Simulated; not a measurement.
**Errors in the atomisation enthalpy at 298 K**

10 molecules holding Si, Ge, B, Al, Ga, P or As; the atomisation enthalpy at 298 K in kJ/mol, computed less measured. Shapes, held fixed at every level: PBE0-D4/def2-TZVP. Thermal terms are harmonic and unscaled (PBE0-D4/def2-TZVP); the spin-orbit lowering of the free atoms is taken from their spectra. Programs: an electronic-structure code. Measured values: CRC Handbook of Chemistry and Physics, NIST-JANAF tables.

Levels: A = HF/def2-SVP; B = B3LYP-D4/def2-TZVPP; C = BHLYP-D4/def2-TZVPP.

```json
{"molecule": "AsF3 (arsenic trifluoride)", "from tabulated heats": "1326", "A": "-598", "B": "+13", "C": "-103"}
{"molecule": "BBr3 (boron tribromide)", "from tabulated heats": "1110", "A": "-303", "B": "-19", "C": "-57"}
{"molecule": "BBrCl2 (bromodichloroborane)", "from tabulated heats": "1262", "A": "-306", "B": "-19", "C": "-59"}
{"molecule": "BCl2F (dichlorofluoroborane)", "from tabulated heats": "1537", "A": "-350", "B": "-19", "C": "-74"}
{"molecule": "BCl3 (boron trichloride)", "from tabulated heats": "1337", "A": "-307", "B": "-19", "C": "-60"}
{"molecule": "SiBr4 (tetrabromosilane)", "from tabulated heats": "1313", "A": "-452", "B": "-48", "C": "-73"}
{"molecule": "SiH3I (SMILES [SiH3]I)", "from tabulated heats": "1213", "A": "-320", "B": "-2", "C": "-10"}
{"molecule": "SiH4 (silane)", "from tabulated heats": "1288", "A": "-289", "B": "+13", "C": "+9"}
{"molecule": "PF5 (pentafluorophosphorane)", "from tabulated heats": "2308", "A": "-979", "B": "-67", "C": "-199"}
{"molecule": "Si(CH3)Cl3 (methyltrichlorosilane)", "from tabulated heats": "2714", "A": "-670", "B": "+6", "C": "-42"}
```

(1) Which level does best on this set, which worst, and which err to one side?

Answers

(1) 
```csv
level,kind,mean error,mean absolute error,worst case
HF/def2-SVP,Hartree–Fock,-457.4,457.4,PF5
B3LYP-D4/def2-TZVPP,global hybrid,-16.1,22.5,PF5
BHLYP-D4/def2-TZVPP,global hybrid,-66.8,68.6,PF5
```

On this set B3LYP-D4/def2-TZVPP has the smallest mean absolute error and HF/def2-SVP the largest. HF/def2-SVP is too low in 10 of 10; B3LYP-D4/def2-TZVPP is too low in 7 of 10; BHLYP-D4/def2-TZVPP is too low in 9 of 10. The heats of SiBr4 (tetrabromosilane), PF5 (pentafluorophosphorane) come from older tables and can be uncertain by 10 kJ/mol or more. The molecules' own spin-orbit lowering is left out, so errors for iodides read a little too negative. Heats of the atoms come from ATcT where it has them, that of boron, 570 kJ/mol, from recent work. The levels differ in basis as well as in method. The tabulated values of AsF3, BBr3, BBrCl2, BCl2F, SiH3I, Si(CH3)Cl3 are in doubt (older tables, estimates, or at odds with other calculations) and kept here. Over the 4 molecules whose values aren't doubted the mean absolute errors are A 506.8; B 36.8; C 85.2. Hartree–Fock lacks correlation and underbinds. For atoms past krypton def2 sets carry core potentials with scalar relativity. Relativity is left out for As, Br. The set is small.

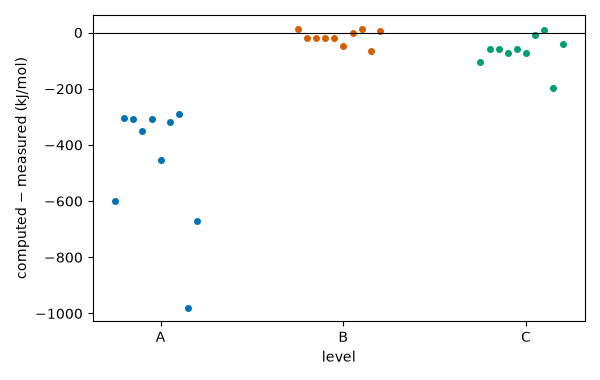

Errors of each level, one point a molecule.

Run times: 40 timed runs behind this (inputs of 4 to 8 atoms) needed 0.15 to 96 s of wall time each (median 3 s), on 2 to 4 threads of various AMD EPYC and Arm Neoverse processors (where recorded), plus one NVIDIA H100 GPU for 2 of the runs. Among them: BHLYP-D4/def2-TZVPP single point (10 runs), 0.5 to 10 s each on 2 to 4 threads; B3LYP-D4/def2-TZVPP single point (10 runs), 0.65 to 15 s each on 2 to 4 threads; PBE0-D4/def2-TZVP vibrational analysis (10 runs), 9 to 96 s each on 2 to 4 threads, plus one NVIDIA H100 GPU for one of the runs. The times give a sense of scale, and aren't a controlled comparison. Some hosts and some GPUs were shared, and the program was a development build.
